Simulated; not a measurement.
# Work function of 1T-IrSe₂ under 1T-MnSTe

1T-IrSe₂ under 1T-MnSTe between vacuum on both sides (PBE-D3(BJ), 18 × 18 k-points in the plane). The curve is the electrostatic potential energy of an electron, averaged over planes parallel to the surface; zero is the Fermi level.

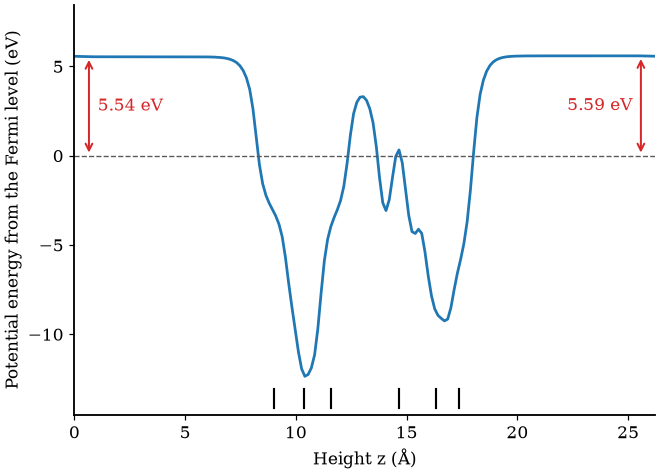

Away from the layers the potential is flat, and its height above the Fermi level is the work function: 5.59 eV on the upper face and 5.54 eV on the lower one. The difference of 0.05 eV is the step that the slab's dipole makes between its two sides. The ticks at the foot mark the six atomic layers, 8.4 Å from the first to the last. Near the atoms the curve depends on how their cores are smoothed; only its flat parts count here. Both sheets share one cell in the plane, so at least one of them is strained.

Values given without a source come from calculations.

Cost of the run (SCF, bands and DOS, PBE-D3(BJ), spin-polarised, MnTeIrSe2S, 6 atoms, k-mesh 18×18×1, cutoff 420 eV): 92 s of wall time on 4 threads of Arm Neoverse V1, shared host.
